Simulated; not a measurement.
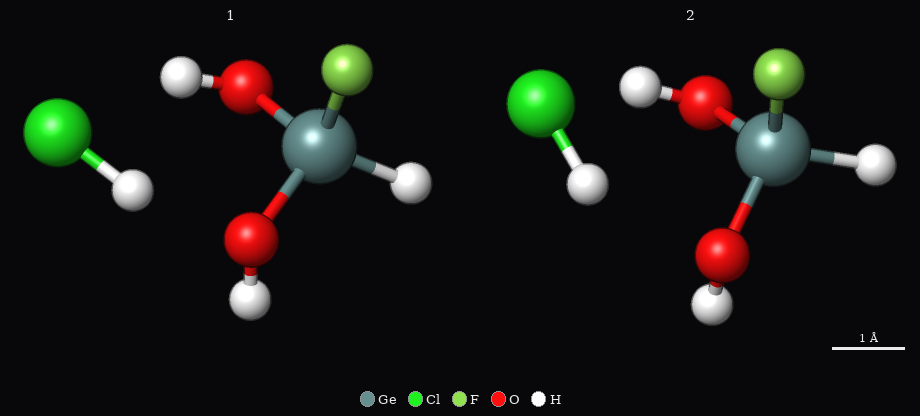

Two geometries of GeH₄O₂ClF, drawn at one scale. One is the start of a relaxation, the other its converged end. The picture is a ball-and-stick view, seen at a tilt.

All numbers below come from RKS BLYP/def2-SVP. Settings: no spin polarisation; force threshold 0.03 eV/Å; at most 50 steps.

Which of the two is the end point?

Structure 1 is the relaxed one. The run was meant to prepare an end point of a later path (reaction) calculation, from a guessed geometry; whether the relaxed structure still is that end point isn't judged here. The energy falls by 3.85 kcal/mol in 8 accepted moves (9 points after the start). Largest force component: 0.8 eV/Å at the start, 0.017 eV/Å at the end. The line search rejected the trial step at point 7 of the run, counted from 0. The Cl atom moves most after the best rigid fit: 0.54 Å. Largest moves by element: Cl 0.54 Å, F 0.41 Å, H 0.34 Å, O 0.30 Å, Ge 0.10 Å. Some distances before and after: Cl–Ge 3.434 → 3.743 Å, Ge–O 1.790 → 1.827 Å, Cl–H 1.343 → 1.335 Å, Ge–O 1.781 → 1.773 Å. Among the angles between lasting bonds that change: F–Ge–O 115.1° → 110.9°, O–Ge–H 106.3° → 109.9°, O–Ge–O 113.0° → 110.3°. Among other motions, groups turn about Ge–O by about 25°. The run took 14 s on 4 threads of Arm Neoverse V1, with other jobs on the host, peak memory 0.16 GiB.

Limits of the set-up: the start holds two separate molecules, 2.2 Å apart at their closest, whose relative position is a soft coordinate and is computed without a dispersion correction.
